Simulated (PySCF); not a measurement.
```xyz
12
charge 0, multiplicity 1
C     2.4990    0.0517    0.2616
C     1.4419    0.0449   -0.3045
C     0.1912    0.0002   -1.0582
C    -0.8519    0.0705    0.0400
C    -1.5104   -1.0501    0.4569
C    -0.8384    1.3161    0.7903
N    -0.7778    2.3668    1.2211
H     3.4547    0.1166    0.6470
H     0.2977    0.9004   -1.6998
H     0.1045   -0.9409   -1.6376
H    -2.0975   -0.9307    1.3054
H    -1.4578   -2.0389    0.0392
```

Geometry: a distorted geometry made from a computed GFN2-xTB structure, not a minimum.

What structure does this define?

The molecule is C₆H₅N. As SMILES it reads `C#CCC(=C)C#N`. It has no ring. Among its groups: nitrile, alkene, alkyne. Coordination, clear cases only: 2 C linear; 1 C tetrahedral; 2 C trigonal planar.

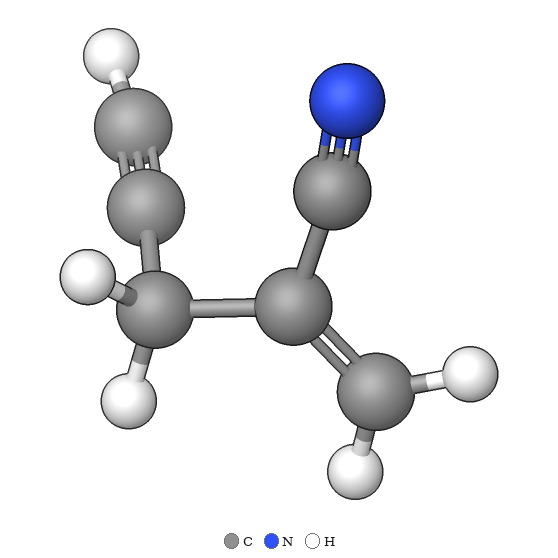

The TDDFT wB97X-D/def2-SVPD run behind this (12 atoms in its input) took 20 s (wall time) on one thread (processor not recorded).
